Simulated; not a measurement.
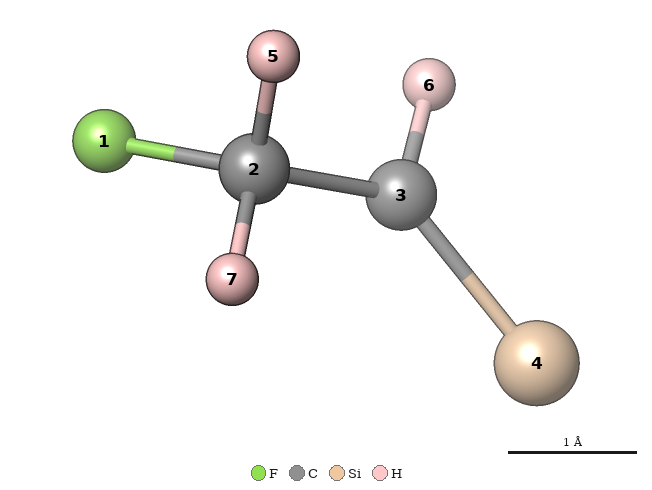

Orthographic view. Atoms fade into the background with distance from the viewer. The geometry was computed by an optimisation with PBE0-D4/def2-TZVP. No frequency run is at hand to confirm it as a minimum.

Write a Z-matrix (Å, degrees) in the order of the atom numbers, with these reference atoms: 2 to 1; 3 to 2, 1; 4 to 3, 2, 1; 5 to 2, 1, 3; 6 to 3, 2, 5; 7 to 2, 5, 1.

```
F  
C    1   1.393
C    2   1.487   1   111.0
Si   3   1.708   2   132.0   1  -119.2
H    2   1.095   1   106.6   3   121.2
H    3   1.098   2   114.0   5   -56.6
H    2   1.094   5   108.4   1  -115.0
```

Timing: the PBE0-D4/def2-TZVP run behind this (7 atoms in its input) took 56 s of wall time on 2 threads of AMD EPYC 7R13. The host was shared, so the time is rough. The program was a development build.
